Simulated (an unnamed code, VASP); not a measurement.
**Y: VASP beside the unnamed code**

One calculation is typed for both programs; each brings its own data sets and cutoff. How far apart do they land? The cell is taken from a series of runs on this material, whose earlier steps may have relaxed or scaled it; both programs get it as it stands.

Method: plane waves, with VASP 6.6.1 beside it; zone-centre phonons at LDA, in the unnamed code.

## 1. The starting structure

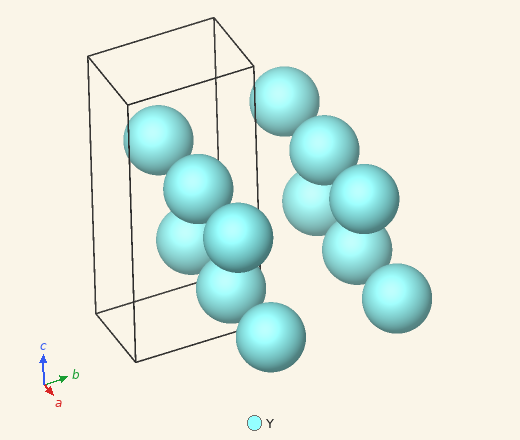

The starting structure, seen slightly off an axis (yttrium teal). 3×2×1 cells are drawn.

Structure file:

```cif
data_structure
_symmetry_space_group_name_H-M 'P6_3/mmc'
_symmetry_Int_Tables_number 194
_cell_length_a 3.5421
_cell_length_b 3.5421
_cell_length_c 5.5066
_cell_angle_alpha 90.000
_cell_angle_beta 90.000
_cell_angle_gamma 120.000
_cell_volume 59.83
loop_
_atom_site_label
_atom_site_type_symbol
_atom_site_symmetry_multiplicity
_atom_site_Wyckoff_symbol
_atom_site_fract_x
_atom_site_fract_y
_atom_site_fract_z
_atom_site_occupancy
Y1 Y 2 c 0.66667 0.33333 0.75000 1
```

## 2. The unnamed code: zone-centre phonons, LDA

The unnamed code runs on its PAW soft_1 files.

Second derivatives magnify differences that forces hide, and they need a tight electronic threshold.

input.yaml reads:

```yaml
crystal:
  lattice:
    - [3.5420824183, 0.0, 0.0]
    - [-1.7710412091, 3.0675333565, 0.0]
    - [0.0, 0.0, 5.5065601118]
  atoms:
    - { symbol: "Y", position: [0.6666666667, 0.3333333333, 0.75] }
    - { symbol: "Y", position: [0.3333333333, 0.6666666667, 0.25] }
kpoints:
  mp_grid: { grid: [15, 15, 8] }
hamiltonian:
  xc: lda
  pseudopotentials: { kind: paw, paw: { folder: soft_1 }, xc_functional: pbe }
scf:
  occupations: { method: methfessel_paxton, width: 0.2 }
output:
  eigenvalues: true
phonons:
  method: dfpt
```

Launch:

```sh
$ dft run input.yaml --threads 8 --pin off --max-ram 16384MiB --backend cpu --events-out ev --progress --plain --runs-dir out
```

Numbers of over 12 decimals in the logs are rounded to 6 here.

What it wrote:

```text
zone centre: on kpoints.mp_grid the ground state, and the responses unless they are solved on pairs of k-points, stand on 320 of the mesh's 1800 k-points, reduced under 4 symmetry operations, with k and −k counted as one. Each operation leaves every solved displacement unchanged or reverses it
Engine: dft, x86_64-unknown-linux-gnu
Pseudopotentials: kind: paw
Pseudopotential: Y, paw, valence charge 11, recommended cutoff 420 eV (normal), soft_1/Y.paw
Functional definition: SPW92
  exchange = slater_x
  correlation = pw_c
Crystal: 2 atoms, lattice volume = 59.831 Å³
Basis set: ecut = 420 eV, 1153 PW (Γ), exchange–correlation on 48×48×80 points (8 copies of the dense FFT grid, shifted against one another)
Bands: 15, of which v1, the nominal top of the filled ones, is band 11 counted from 1 (10 counted from 0)
Symmetry: 24 space group operations
k-points: 320 of 1800 (irreducible under 4 space group operations, time reversal used)
Non-local potential: Y, projectors of the file, l = 0: 3, l = 1: 2, l = 2: 2, l = 3: 1
PAW form: soft (Blöchl's): semilocal exchange-correlation on the pseudo side does not see the compensation charge
PAW frozen core: Y, regenerated for the run's functional, and the local potential with it (the file was generated under x = pbe(κ = 0.804, μ = 0.219515), c = pbe(β = 0.066725))
PAW one-centre angular grid: Y, 590 points (default); XC on 64 Gauss nodes
Initial density: superposition of atomic densities (chi_scale 0.1, normalization cell)
Initial wavefunctions: pseudopotential atomic-orbital guess
Functional: x = slater, c = lda
SCF iter   1: F=—  HF=-7491.202081 eV  |F-HF|=—  |Δ(HF+E_count)|=         —  Δρ=1.22e-2  dr2=1.39e-1  ethr=3.10e-3  ⟨swp⟩=4.5  Hψ=20432  notcnv=0
preconditioner: auto → Kerker (q_TF=auto, 2.309 Å⁻¹)  [metal: Δε(μ)=0.010 eV  Ē_g=2.697 eV  σ=0.200 eV  W_gap=0.04  n_scr=10 (ndim 8)  ℏωp=11.8 eV  f_vac=0.000  D(μ)=3.63/eV (n_scr^D=34)]
SCF iter   2: F=—  HF=-7491.170842 eV  |F-HF|=—  |Δ(HF+E_count)|=   3.12e-2  S|Δr|=    0.00e0  Δρ=7.73e-3  dr2=5.48e-2  ethr=6.31e-4  ⟨swp⟩=1.0  Hψ=7360  notcnv=0
SCF iter   3: F=—  HF=-7491.151598 eV  |F-HF|=—  |Δ(HF+E_count)|=   1.92e-2  S|Δr|=    0.00e0  Δρ=1.04e-3  dr2=7.07e-4  ethr=2.49e-4  ⟨swp⟩=2.9  Hψ=8384  notcnv=0
SCF iter   4: F=—  HF=-7491.151554 eV  |F-HF|=—  |Δ(HF+E_count)|=   4.39e-5  S|Δr|=    0.00e0  Δρ=2.07e-4  dr2=2.13e-5  ethr=3.21e-6  ⟨swp⟩=2.2  Hψ=6362  notcnv=0
SCF iter   5: F=—  HF=-7491.151551 eV  |F-HF|=—  |Δ(HF+E_count)|=   3.93e-6  S|Δr|=    0.00e0  Δρ=3.78e-5  dr2=6.06e-7  ethr=9.69e-8  ⟨swp⟩=2.1  Hψ=8304  notcnv=0
SCF iter   6: F=—  HF=-7491.151550 eV  |F-HF|=—  |Δ(HF+E_count)|=   3.48e-8  S|Δr|=    0.00e0  Δρ=6.70e-6  dr2=1.47e-8  ethr=2.75e-9  ⟨swp⟩=1.0  Hψ=4800  notcnv=0
SCF iter   7: F=—  HF=-7491.151550 eV  |F-HF|=—  |Δ(HF+E_count)|=   3.15e-9  S|Δr|=    0.00e0  Δρ=1.31e-6  dr2=7.57e-10  ethr=6.68e-11  ⟨swp⟩=2.3  Hψ=8416  notcnv=0
SCF iter   8: F=-7491.151550 eV  HF=-7491.151550 eV  |F-HF|=1.82e-12  |Δ(HF+E_count)|=  1.20e-10  S|Δr|=    0.00e0  Δρ=1.15e-7  dr2=6.38e-12  ethr=1.00e-12  ⟨swp⟩=5.0  Hψ=21868  notcnv=0
SCF 1 converged in 8 iterations: F = -7491.151550 eV  dr2 = 6.38e-12
  greatest PAW one-centre occupation: 0.992 electrons in one spin orbital (limit 2), on the Y atom at site 1 (counted from 0), in its partial waves of l = 0
DFPT response loops at Γ: preconditioner auto → Kerker (q_TF=auto, 2.309 Å⁻¹) (partly filled bands, converged f_vac=0.000); β = 1.00, the filter's whole step (`scf.mixing.beta` (0.50) is not read by the response loops under this deck's `scf.mixing.preconditioner`; to damp them name `kerker` or `kerker_dos`, under which they read `scf.mixing.beta`, and type it under 1.00, their step now; both keys bind the ground state too); Broyden in place of MSR1
SCF converged after 8 iterations
Stability not checked: this state was not tested for a lower state beside it, because cold or Methfessel-Paxton smearing, or corrected tetrahedra, fill the levels in a way that the test cannot read (fill_not_monotonic; see scf.lower_state_search)
Free energy (F): -7491.151550 eV
Harris-Foulkes:  -7491.151550 eV  (|F-HF|=1.82e-12)
Internal energy: -7491.150144 eV  (E = F + TS)
E sigma→0 (E₀):  -7491.151199 eV
Entropy (-TS):   -0.001407 eV (-0.703 meV/atom)
Fermi energy:    10.221780 eV
--- Per-component energies (eV) ---
  E_band       = -219.690429
  E_kinetic    = 634.234719
  E_local      = -1145.092459  (includes V_loc(G=0)·N_el)
  E_nonlocal   = 62.173793
  E_hartree    = 361.311847
  E_xc         = -354.248527
  E_vxc        = -410.337404  (∫ρ·V_xc dr)
  E_paw        = -5429.704423  (= ΣΔE_a)
  E_vpaw       = -83.292829  (= ΣTr[D̂ρ^β])
  E_aug_tail   = 0.000046  (compensation charges beyond the density's cutoff)
  E_ewald      = -1620.484308
  E_core_change = 0.659170  (= ΣΔE_core)
  E_smearing   = -0.001407  (= −TS)
  E_closure    = -0.000000  (closes the sum)
  Σ components = -7491.151550   (vs F -7491.151550, Δ=0.00e0)
--- Band table (eV; the first three rows and the last of 320) ---
  k-point 0: bands = [... 7 lower, -11.7374, 5.4420, 8.2164, 11.5487, 11.9791, 11.9791, 12.4044, 12.6746]
  k-point 1: bands = [... 7 lower, -11.7717, 5.5575, 8.1727, 11.3985, 11.9062, 11.9062, 12.2929, 12.5695]
  k-point 2: bands = [... 7 lower, -11.8101, 5.8902, 7.9893, 11.1300, 11.8038, 11.8038, 11.9919, 12.3276]
  k-point 319: bands = [... 7 lower, -11.8926, 8.8299, 8.8299, 10.3869, 10.3869, 11.0073, 11.0073, 12.8563]
--- Phonons (Γ-DFPT): 2 representative perturbations + reference, on 320 of 1800 k-points (Σ response iterations 6) ---
  k mesh reduced under 4 symmetry operations, with k and −k counted as one. Each operation leaves every solved displacement unchanged or reverses it
  ASR residual: 2.915e-5 → 0.000e0 eV/Å²; symmetrization residual: 1.618e-10 eV/Å²
  ASR residual per site (eV/Å²): 2.91e-5 2.91e-5
  Γ frequencies (cm⁻¹): 0.00 0.00 0.00 88.98 88.98 152.91
  non-analytic LO–TO correction: not included (Born effective charges unavailable; polar crystals: no LO–TO splitting at Γ)
```

Elapsed: 15 s, on 8 threads of Intel Xeon at 2.70GHz, shared host; peak memory 1.1 GiB.

## 3. VASP: zone-centre phonons, LDA

The same cell, functional (in two slightly different forms), mesh and smearing now go to VASP, with its own data sets and cutoff.

Lines of VASP's logs that name or quote its potential files are left out.

INCAR reads:

```
SYSTEM = Y
PREC = Accurate
ENCUT = 500
EDIFF = 1E-08
NELM = 120
ISMEAR = 1
SIGMA = 0.2
LREAL = .FALSE.
ALGO = Normal
GGA = CA
NBANDS = 17
LASPH = .TRUE.
LORBIT = 11
LWAVE = .FALSE.
LCHARG = .FALSE.
ISIF = 2
IBRION = 8
GGA_COMPAT = .FALSE.
KPAR = 2
```

POSCAR reads:

```
Y
1.0
    3.5420824183      0.0000000000      0.0000000000
   -1.7710412091      3.0675333565      0.0000000000
    0.0000000000      0.0000000000      5.5065601118
Y
2
Direct
    0.6666666667      0.3333333333      0.7500000000
    0.3333333333      0.6666666667      0.2500000000
```

KPOINTS reads:

```
Automatic mesh
0
Gamma
15 15 8
0 0 0
```

The projector-augmented-wave data sets are Y_sv (LDA family, release 64).

Launch:

```sh
$ mpirun -np 2 vasp_std
```

What it wrote:

```text
[banner, memory and clock lines left out]
running    2 mpi-ranks, on    1 nodes
 distrk:  each k-point on    1 cores,    2 groups
 distr:  one band on    1 cores,    1 groups

 POSCAR found type information on POSCAR Y
 POSCAR found :  1 types and       2 ions
 LDA part: xc-table for (Slater(with rela. corr.)+CA(PZ))
 , standard interpolation
 POSCAR, INCAR and KPOINTS ok, starting setup
 FFT: planning ... GRIDC
 FFT: planning ... GRID_SOFT
 FFT: planning ... GRID
 WAVECAR not read
 entering main loop
       N       E                     dE             d eps       ncg     rms          rms(c)
DAV:   1     0.868754506552E+02    0.86875E+02   -0.11329E+04  4598   0.121E+03
DAV:   2    -0.706861339003E+01   -0.93944E+02   -0.92590E+02  5769   0.265E+02
DAV:   3    -0.140853096713E+02   -0.70167E+01   -0.69380E+01  8122   0.441E+01
DAV:   4    -0.142611079961E+02   -0.17580E+00   -0.17560E+00  5529   0.714E+00
DAV:   5    -0.142650148130E+02   -0.39068E-02   -0.39063E-02  6707   0.813E-01    0.350E+01
DAV:   6    -0.139533111556E+02    0.31170E+00   -0.39022E-01  4922   0.398E+00    0.216E+01
DAV:   7    -0.139057774153E+02    0.47534E-01   -0.75706E-01  6475   0.490E+00    0.171E+00
DAV:   8    -0.138933751412E+02    0.12402E-01   -0.11955E-01  5760   0.214E+00    0.437E-01
DAV:   9    -0.138934359419E+02   -0.60801E-04   -0.46467E-03  6394   0.472E-01    0.159E-01
DAV:  10    -0.138934101293E+02    0.25813E-04   -0.40965E-04  6725   0.160E-01    0.489E-02
DAV:  11    -0.138934118836E+02   -0.17543E-05   -0.18755E-05  6388   0.303E-02    0.463E-02
DAV:  12    -0.138934113150E+02    0.56861E-06   -0.53416E-06  5392   0.193E-02    0.969E-03
DAV:  13    -0.138934112162E+02    0.98729E-07   -0.29581E-07  6085   0.443E-03    0.878E-04
DAV:  14    -0.138934112189E+02   -0.26930E-08   -0.87859E-09  4065   0.622E-04
   1 F= -.13893411E+02 E0= -.13892960E+02  d E =-.135339E-02
 Linear response reoptimize wavefunctions to high precision
DAV:   1    -0.138934112197E+02   -0.75443E-09   -0.19701E-09  4245   0.318E-04
DAV:   2    -0.138934112197E+02   -0.95497E-11   -0.22272E-10  3149   0.107E-04
 Linear response DOF=           2
 Linear response progress:
  Degree of freedom:   1/  2
       N       E                     dE             d eps       ncg     rms          rms(c)
RMM:   1    -0.260821407445E+00   -0.26082E+00    0.40077E+00 22573   0.107E+01
RMM:   2    -0.247826160814E+00    0.12995E-01   -0.19370E-01 33109   0.199E+00    0.163E-01
RMM:   3    -0.249340930996E+00   -0.15148E-02   -0.15101E-02 38928   0.602E-01    0.787E-02
RMM:   4    -0.249777110483E+00   -0.43618E-03   -0.25352E-03 45330   0.218E-01    0.295E-02
RMM:   5    -0.249852621083E+00   -0.75511E-04   -0.47655E-04 47575   0.949E-02    0.182E-02
RMM:   6    -0.249770986461E+00    0.81635E-04   -0.10031E-04 48089   0.359E-02    0.646E-03
RMM:   7    -0.249719361560E+00    0.51625E-04   -0.99437E-05 48394   0.190E-02    0.207E-03
RMM:   8    -0.249709886026E+00    0.94755E-05   -0.93176E-05 48914   0.101E-02    0.146E-03
RMM:   9    -0.249697095459E+00    0.12791E-04   -0.64903E-05 49029   0.639E-03    0.794E-04
RMM:  10    -0.249691347409E+00    0.57481E-05   -0.46830E-05 48988   0.429E-03    0.319E-04
RMM:  11    -0.249690755292E+00    0.59212E-06   -0.28216E-05 49625   0.316E-03    0.160E-04
RMM:  12    -0.249689515703E+00    0.12396E-05   -0.17403E-05 49253   0.249E-03    0.882E-05
RMM:  13    -0.249689846218E+00   -0.33051E-06   -0.11253E-05 48937   0.207E-03    0.574E-05
RMM:  14    -0.249689723246E+00    0.12297E-06   -0.74212E-06 48727   0.177E-03    0.289E-05
RMM:  15    -0.249689718290E+00    0.49563E-08   -0.51192E-06 49064   0.154E-03    0.438E-05
RMM:  16    -0.249690480400E+00   -0.76211E-06   -0.34246E-06 47313   0.138E-03    0.262E-04
RMM:  17    -0.249690229287E+00    0.25111E-06   -0.23221E-06 48119   0.124E-03    0.275E-04
RMM:  18    -0.249689938602E+00    0.29068E-06   -0.16492E-06 48159   0.112E-03    0.244E-04
RMM:  19    -0.249690007553E+00   -0.68951E-07   -0.11388E-06 47942   0.103E-03    0.292E-04
 first order change of Fermi-energy   0.11968E-04
 force on displaced ion       1 direction 1 :  -1.290   0.000   0.000
 Linear response progress:
  Degree of freedom:   2/  2
       N       E                     dE             d eps       ncg     rms          rms(c)
RMM:   1    -0.304858732864E+00   -0.30486E+00    0.41969E+00  7649   0.107E+01
RMM:   2    -0.295662804200E+00    0.91959E-02   -0.20082E-01 11339   0.196E+00    0.371E-01
RMM:   3    -0.298092232831E+00   -0.24294E-02   -0.14152E-02 12517   0.581E-01    0.173E-01
RMM:   4    -0.298878114956E+00   -0.78588E-03   -0.22762E-03 14669   0.228E-01    0.322E-02
RMM:   5    -0.298778986000E+00    0.99129E-04   -0.41388E-04 15277   0.947E-02    0.218E-02
RMM:   6    -0.298706327849E+00    0.72658E-04   -0.96728E-05 15932   0.422E-02    0.824E-03
RMM:   7    -0.298535830950E+00    0.17050E-03   -0.23217E-05 15640   0.181E-02    0.595E-03
RMM:   8    -0.298515362780E+00    0.20468E-04   -0.11406E-05 15996   0.954E-03    0.129E-03
RMM:   9    -0.298506944166E+00    0.84186E-05   -0.40366E-06 16354   0.516E-03    0.647E-04
RMM:  10    -0.298496575046E+00    0.10369E-04   -0.15674E-06 16226   0.323E-03    0.246E-04
RMM:  11    -0.298498740701E+00   -0.21657E-05    0.31655E-06 16341   0.224E-03    0.165E-04
RMM:  12    -0.298498375112E+00    0.36559E-06    0.61861E-06 16154   0.169E-03    0.180E-04
RMM:  13    -0.298500525015E+00   -0.21499E-05    0.52293E-06 15997   0.140E-03    0.450E-04
RMM:  14    -0.298498516332E+00    0.20087E-05    0.45400E-06 15785   0.119E-03    0.205E-04
RMM:  15    -0.298498195670E+00    0.32066E-06    0.36788E-06 16130   0.101E-03    0.196E-04
RMM:  16    -0.298498214095E+00   -0.18425E-07    0.29877E-06 15930   0.894E-04    0.220E-04
RMM:  17    -0.298498189093E+00    0.25003E-07    0.21901E-06 15941   0.810E-04    0.236E-04
RMM:  18    -0.298498010882E+00    0.17821E-06    0.16668E-06 15975   0.750E-04    0.226E-04
 first order change of Fermi-energy   0.64994E-04
 force on displaced ion       1 direction 3 :   0.000  -0.000  -3.776
 Linear response finished
```

From OUTCAR (step 3):

```text
ion  position               nearest neighbor table
   1  0.667  0.333  0.750-   2 3.43   2 3.43   2 3.43   2 3.43   2 3.43   2 3.43
   2  0.333  0.667  0.250-   1 3.43   1 3.43   1 3.43   1 3.43   1 3.43   1 3.43

  LATTYP: Found a hexagonal cell.
 ALAT       =     3.5420824183
 C/A-ratio  =     1.5546109496

 Subroutine GETGRP returns: Found 24 space group operations
 (whereof 12 operations were pure point group operations)

The static configuration has the point symmetry D_3d.
 The point group associated with its full space group is D_6h.

 Found    135 irreducible k-points:

   k-points           NKPTS =    135   k-points in BZ     NKDIM =    135   number of bands    NBANDS=     17

   dimension x,y,z NGX =    28 NGY =   28 NGZ =   40
   dimension x,y,z NGXF=    56 NGYF=   56 NGZF=   80

   ENCUT  =  500.0 eV  36.75 Ry    6.06 a.u.   6.46  6.46 10.04*2*pi/ulx,y,z

   NELECT =      22.0000    total number of electrons

 k-points in reciprocal lattice and weights: Automatic mesh
   0.00000000  0.00000000  0.00000000       0.001
   0.06666667  0.00000000  0.00000000       0.003
   0.13333333  0.00000000  0.00000000       0.003
   0.20000000  0.00000000  0.00000000       0.003
   0.26666667  0.00000000  0.00000000       0.003
   0.33333333  0.00000000  0.00000000       0.003
   0.40000000 -0.00000000  0.00000000       0.003
   0.46666667 -0.00000000  0.00000000       0.003
   0.06666667  0.06666667  0.00000000       0.003
[...]
0.33333333  0.26666667  0.50000000       0.007
   0.33333333  0.33333333  0.50000000       0.001

 average (electrostatic) potential at core
       1 -36.9813       2 -36.9813

  Total       -0.0581112     -0.0581112     -0.0523431     -0.0000000      0.0000000      0.0000000
  in kB       -1.5561164     -1.5561164     -1.4016562     -0.0000000      0.0000000      0.0000000
  external PRESSURE =      -1.5046297 kB  Pullay stress =       0.0000000 kB

  energy-cutoff  :      500.00
  volume of cell :       59.83
      direct lattice vectors                 reciprocal lattice vectors
     3.542082418  0.000000000  0.000000000     0.282319800  0.162997413  0.000000000
    -1.771041209  3.067533356  0.000000000     0.000000000  0.325994825  0.000000000
     0.000000000  0.000000000  5.506560112     0.000000000  0.000000000  0.181601577

 POSITION                                       TOTAL-FORCE (eV/Angst)
 -----------------------------------------------------------------------------------
      1.77104      1.02251      4.12992         0.000000      0.000000      0.000000
     -0.00000      2.04502      1.37664        -0.000000     -0.000000      0.000000
 -----------------------------------------------------------------------------------
    total drift:                               -0.000000      0.000000     -0.000000

 Eigenvectors and eigenvalues of the dynamical matrix
 ----------------------------------------------------

   1 f  =    4.556431 THz    28.628897 2PiTHz  151.986162 cm-1    18.843874 meV
             X         Y         Z           dx          dy          dz
      1.771041  1.022511  4.129920     0.000000    0.000000    0.707107
     -0.000000  2.045022  1.376640     0.000000    0.000000   -0.707107

   2 f  =    2.663648 THz    16.736197 2PiTHz   88.849748 cm-1    11.015960 meV
             X         Y         Z           dx          dy          dz
      1.771041  1.022511  4.129920     0.647534    0.284076    0.000000
     -0.000000  2.045022  1.376640    -0.647534   -0.284076    0.000000

   3 f  =    2.663648 THz    16.736197 2PiTHz   88.849748 cm-1    11.015960 meV
             X         Y         Z           dx          dy          dz
      1.771041  1.022511  4.129920    -0.284076    0.647534    0.000000
     -0.000000  2.045022  1.376640     0.284076   -0.647534    0.000000

   4 f  =    0.000000 THz     0.000000 2PiTHz    0.000002 cm-1     0.000000 meV
             X         Y         Z           dx          dy          dz
      1.771041  1.022511  4.129920     0.686017   -0.171410    0.000000
     -0.000000  2.045022  1.376640     0.686017   -0.171410    0.000000

   5 f  =    0.000000 THz     0.000000 2PiTHz    0.000000 cm-1     0.000000 meV
             X         Y         Z           dx          dy          dz
      1.771041  1.022511  4.129920     0.000000    0.000000    0.707107
     -0.000000  2.045022  1.376640     0.000000    0.000000    0.707107

   6 f/i=    0.000000 THz     0.000000 2PiTHz    0.000000 cm-1     0.000000 meV
             X         Y         Z           dx          dy          dz
      1.771041  1.022511  4.129920    -0.171410   -0.686017    0.000000
     -0.000000  2.045022  1.376640    -0.171410   -0.686017    0.000000

 ELASTIC MODULI CONTR FROM IONIC RELAXATION (kBar)
 Direction    XX          YY          ZZ          XY          YZ          ZX
 --------------------------------------------------------------------------------
 XX         -43.8448     43.8448     -0.0000     -0.0000      0.0000     -0.0000
 YY          43.8448    -43.8448      0.0000     -0.0000     -0.0000      0.0000
 ZZ          -0.0000      0.0000     -0.0000      0.0000     -0.0000      0.0000
 XY          -0.0000     -0.0000      0.0000    -43.8448     -0.0000      0.0000
 YZ           0.0000     -0.0000     -0.0000     -0.0000     -0.0000      0.0000
 ZX          -0.0000      0.0000      0.0000      0.0000      0.0000     -0.0000
 --------------------------------------------------------------------------------
```

## 4. Differences

Known differences besides the PAW data sets themselves: the two LDA forms differ slightly; the cutoff is 420 eV in the unnamed code and 500 eV in VASP; the unnamed code makes its cores anew for this functional, VASP keeps those of its LDA data sets. Total energies have different zeros and are not compared.

Both answers:

| quantity | unnamed code | VASP | difference |
| --- | --- | --- | --- |
| mode 4 to 5 (cm⁻¹) | 89.0 | 88.8 | +0.15 % |
| mode 6 (cm⁻¹) | 152.9 | 152.0 | +0.61 % |

## 5. What came out

```json
{
  "difference in mode 6 (zone-centre phonons, LDA)": "0.61 %"
}
```

**Reading.** The difference in mode 6 is 0.61 % (zone-centre phonons, LDA), within the 3 % picked in this series as the mark of a large difference. Differences of this kind measure data sets and numerical settings, not the functional's error against experiment.

[Lines on the potential files, build, host, timing and source positions are cut from VASP's logs without a mark.]

[Logs are printed without paths, hosts, clocks, repeated set-up lines and the standing remarks that a program may print on its own settings, such as how far it seeks lower states.]

[Hosts, paths, dates, database ids (printed as entryN), source tags and the programs' standing remarks are cut or masked in the printed files.]
